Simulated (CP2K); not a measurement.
# C4H9Cl (1-chlorobutane): PM6

What is the energy change on altering one bond length of C4H9Cl (1-chlorobutane) at PM6? 

Program for the calculation: CP2K 2026.2.

4 further runs of the same task are left out: 4 that didn't finish.

### Step 1. The structure to begin with

The species is C4H9Cl (14 atoms), meant as a singlet with charge 0. As SMILES, `CCCCCl`. Geometry: relaxed at PBE0-D4/def2-TZVP. This is one conformer, not always the lowest.

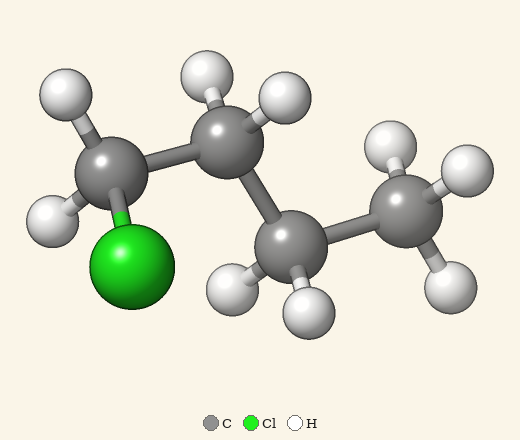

The structure, seen from a chosen angle (carbon grey, chlorine green, hydrogen white).

### Step 2. The energy at PM6

File qs.inp:

```
&GLOBAL
   PROJECT qs
   RUN_TYPE ENERGY
   PRINT_LEVEL MEDIUM
&END GLOBAL

&FORCE_EVAL
   METHOD QUICKSTEP
   &DFT
      CHARGE 0
      MULTIPLICITY 1
      &QS
         METHOD PM6
         EPS_DEFAULT 1.0E-10
         &SE
            &COULOMB
               CUTOFF [angstrom] 50
               RC_RANGE [angstrom] 0
            &END COULOMB
            &EXCHANGE
               CUTOFF [angstrom] 50
               RC_RANGE [angstrom] 0
            &END EXCHANGE
         &END SE
      &END QS
      &POISSON
         PERIODIC NONE
         POISSON_SOLVER ANALYTIC
      &END POISSON
      &SCF
         SCF_GUESS ATOMIC
         EPS_SCF 1.0E-07
         MAX_SCF 30
         &OT ON
            MINIMIZER DIIS
            PRECONDITIONER FULL_SINGLE_INVERSE
         &END OT
         &OUTER_SCF
            EPS_SCF 1.0E-07
            MAX_SCF 5
         &END OUTER_SCF
      &END SCF
      &PRINT
         &MOMENTS
            PERIODIC F
            REFERENCE COM
            MAX_MOMENT 1
         &END MOMENTS
         &MO_CUBES
            NLUMO 5
            NHOMO -1
            WRITE_CUBE F
         &END MO_CUBES
         &HIRSHFELD OFF
         &END HIRSHFELD
      &END PRINT
   &END DFT
   &SUBSYS
      &CELL
         ABC [angstrom] 12.7 10.9 11.5
         PERIODIC NONE
      &END CELL
      &COORD
         UNIT bohr
         C     -2.8806985     1.4352470     1.8370028
         C     -1.1699294     0.7719531    -0.3688745
         C      1.0453965    -0.8758881     0.4159287
         C      2.7850784    -1.6091018    -1.7249420
         Cl     4.3902117     1.0610812    -3.0424591
         H     -3.6656907    -0.2621050     2.7176151
         H     -1.8449396     2.4704390     3.2949265
         H     -4.4612654     2.6174597     1.2349360
         H     -0.4503217     2.5002966    -1.2447626
         H     -2.2595455    -0.2101375    -1.8320895
         H      2.1457840     0.0691640     1.8918048
         H      0.3356154    -2.6380577     1.2494869
         H      1.7491305    -2.4823442    -3.2782969
         H      4.2566081    -2.9031862    -1.0958522
      &END COORD
      &TOPOLOGY
         &CENTER_COORDINATES
         &END CENTER_COORDINATES
      &END TOPOLOGY
   &END SUBSYS
&END FORCE_EVAL
```

Started as:

```
$ OMP_NUM_THREADS=1 cp2k.psmp -i qs.inp -o qs.out
```

Standard output:

```text
CP2K| version string:                                       CP2K version 2026.2
[...]
 GLOBAL| Method name                                                        CP2K
[...]
 GLOBAL| Run type                                                         ENERGY
[...]
                             - Atoms:                                         14
[...]
                             - Spherical basis functions:                     34
[...]
 Number of electrons:                                                         32
[...]
     1 OT DIIS     0.80E-01    0.0     0.23704760       -25.2341463406 -2.52E+01
[...]
    18 OT DIIS     0.80E-01    0.0     0.00000009       -31.8830649057 -8.10E-13
  *** SCF run converged in    18 steps ***
  Core-core repulsion energy [eV]:                           2501.82488938363258
  Core Hamiltonian energy [eV]:                             -1372.08696754248604
  Two-electron integral energy [eV]:                        -3994.64047902558787
  Electronic energy [eV]:                                   -3369.40720705528020
  Total energy [eV]:                                         -867.58231767164727
  Atomic reference energy [eV]:                               866.17161544830333
  Heat of formation [kcal/mol]:                               -32.53156867545756
[...]
 SE_DIPOLE| Moment [Debye]          1.23197764       1.52743539      -1.05397626
 SE_DIPOLE| Derivative [a.u.]       0.00000000       0.00000000       0.00000000
 *** WARNING in qs_scf_post_se.F:140 :: Printing of MO cube files not ***
 *** implemented for Semi-Empirical method.                           ***
 ENERGY| Total FORCE_EVAL ( QS ) energy [hartree]            -31.883064905668604
[...]
```

It took 1.5 s on 1 thread of Intel Xeon Platinum 8259CL at 2.50GHz (Skylake/Cascade Lake), shared host; peak memory 0.19 GiB.

### Step 3. The distorted shape at the same level

File mol.inp:

```
&GLOBAL
    PROJECT mol
    RUN_TYPE ENERGY
    PRINT_LEVEL MEDIUM
&END

&FORCE_EVAL
    METHOD QS
    &DFT
        CHARGE 0
        MULTIPLICITY 1
        &QS
            METHOD PM6
            EPS_DEFAULT 1.0E-10
            &SE
                &COULOMB
                    CUTOFF [angstrom] 50
                    RC_RANGE [angstrom] 0
                &END
                &EXCHANGE
                    CUTOFF [angstrom] 50
                    RC_RANGE [angstrom] 0
                &END
            &END
        &END
        &POISSON
            PERIODIC NONE
            POISSON_SOLVER ANALYTIC
        &END
        &SCF
            SCF_GUESS ATOMIC
            EPS_SCF 1.0E-07
            MAX_SCF 30
            &OT ON
                MINIMIZER DIIS
                PRECONDITIONER FULL_SINGLE_INVERSE
            &END
            &OUTER_SCF
                EPS_SCF 1.0E-07
                MAX_SCF 5
            &END
        &END
        &PRINT
            &MOMENTS
                PERIODIC F
                REFERENCE COM
                MAX_MOMENT 1
            &END
            &MO_CUBES
                NLUMO 5
                NHOMO -1
                WRITE_CUBE F
            &END
            &HIRSHFELD OFF
            &END
        &END
    &END
    &SUBSYS
        &CELL
            ABC [angstrom] 12.7 10.9 11.5
            PERIODIC NONE
        &END
        &COORD
            UNIT bohr
            C     -2.6451914     1.9444734     1.5728077
            C     -0.9344223     1.2811795    -0.6330696
            C      1.2809036    -0.3666617     0.1517337
            C      3.0205855    -1.0998754    -1.9891371
            Cl     4.6257189     1.5703076    -3.3066541
            H     -3.6656907    -0.2621050     2.7176151
            H     -1.6094325     2.9796654     3.0307314
            H     -4.2257583     3.1266860     0.9707410
            H     -0.2148146     3.0095230    -1.5089576
            H     -2.0240384     0.2990888    -2.0962845
            H      2.3812911     0.5783904     1.6276098
            H      0.5711225    -2.1288313     0.9852919
            H      1.9846376    -1.9731178    -3.5424919
            H      4.4921152    -2.3939599    -1.3600472
        &END
        &TOPOLOGY
            &CENTER_COORDINATES
            &END
        &END
    &END
&END
```

Started as:

```
$ OMP_NUM_THREADS=1 cp2k.psmp -i mol.inp -o mol.out
```

Standard output:

```text
CP2K| version string:                                       CP2K version 2026.2
[...]
 GLOBAL| Method name                                                        CP2K
[...]
 GLOBAL| Run type                                                         ENERGY
[...]
                             - Atoms:                                         14
[...]
                             - Spherical basis functions:                     34
[...]
 Number of electrons:                                                         32
[...]
     1 OT DIIS     0.80E-01    0.0     0.23389169       -25.3296996361 -2.53E+01
[...]
    17 OT DIIS     0.80E-01    0.0     0.00000010       -31.8453012406 -3.01E-12
  *** SCF run converged in    17 steps ***
  Core-core repulsion energy [eV]:                           2486.31093922643140
  Core Hamiltonian energy [eV]:                             -1368.42960116134236
  Two-electron integral energy [eV]:                        -3968.87210829889818
  Electronic energy [eV]:                                   -3352.86565531079123
  Total energy [eV]:                                         -866.55471608436017
  Atomic reference energy [eV]:                               866.17161544830333
  Heat of formation [kcal/mol]:                                -8.83451124217419
[...]
 SE_DIPOLE| Moment [Debye]          1.32829783       1.71456457      -1.14657356
 SE_DIPOLE| Derivative [a.u.]       0.00000000       0.00000000       0.00000000
 *** WARNING in qs_scf_post_se.F:140 :: Printing of MO cube files not ***
 *** implemented for Semi-Empirical method.                           ***
 ENERGY| Total FORCE_EVAL ( QS ) energy [hartree]            -31.845301240553148
[...]
```

Wall time 1.6 s (1 thread of Intel Xeon Platinum 8259CL at 2.50GHz (Skylake/Cascade Lake), shared host); peak memory 0.19 GiB.

### Step 4. Summary of results

At PM6:

```
                                                         quantity           value
                                        first shape: total energy    -31.88306 Eh
                                       first shape: dipole moment          2.23 D
                                   first shape: heat of formation  -32.5 kcal/mol
                                    distorted shape: total energy    -31.84530 Eh
                                   distorted shape: dipole moment          2.45 D
                               distorted shape: heat of formation   -8.8 kcal/mol
energy change with the C1–H6 bond stretched from 1.094 to 1.422 Å        1.028 eV
```

**Reading.** With the C1–H6 bond stretched from 1.094 to 1.422 Å the energy rises by 1.03 eV (24 kcal/mol). The first shape isn't relaxed at this level, so the change isn't measured from a minimum.
